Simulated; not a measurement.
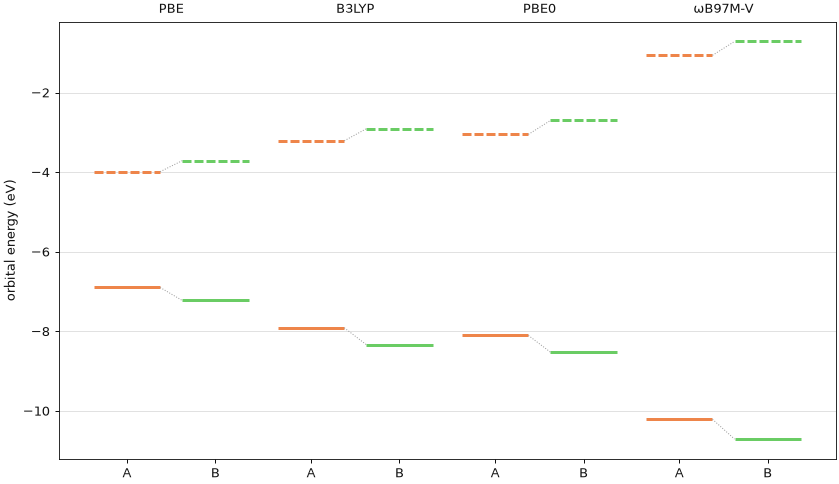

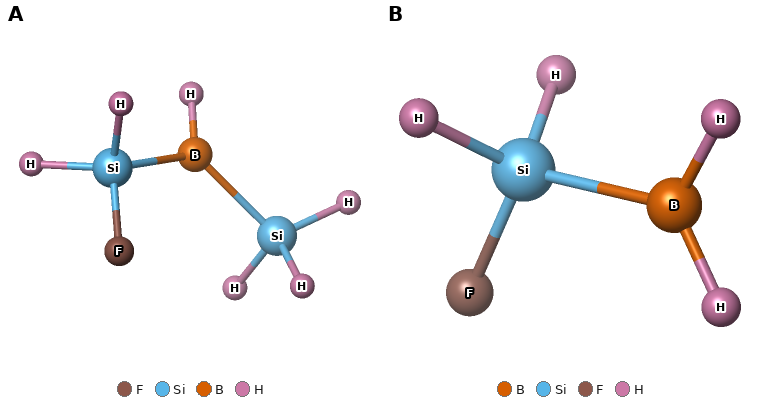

One change: A, BSi₂H₆F (SMILES F[SiH2]B[SiH3]), becomes B, BSiH₄F (SMILES B[SiH2]F). SiH₃ on B is replaced by H. HOMO (solid) and LUMO (dashed) computed in def2-TZVPP at PBE0-D4/def2-TZVP geometries, both minima by their frequencies, gas phase.

Question: What does the change do to HOMO and LUMO?

Answer: PBE: the HOMO falls by 0.33 eV, the LUMO rises by 0.28 eV, and the separation goes from 2.91 to 3.51 eV. B3LYP: the HOMO falls by 0.42 eV, the LUMO rises by 0.30 eV, and the separation goes from 4.70 to 5.43 eV. PBE0: the HOMO falls by 0.42 eV, the LUMO rises by 0.35 eV, and the separation goes from 5.05 to 5.82 eV. ωB97M-V: the HOMO falls by 0.50 eV, the LUMO rises by 0.35 eV, and the separation goes from 9.15 to 10.00 eV.

Question: Do the functionals agree on the effect?

Answer: They agree on the direction for both levels; the HOMO shift lies between −0.50 and −0.33 eV and the LUMO shift between 0.28 and 0.35 eV, while the separations themselves differ by up to 6.5 eV between functionals.

Note: one conformer of each flexible molecule.
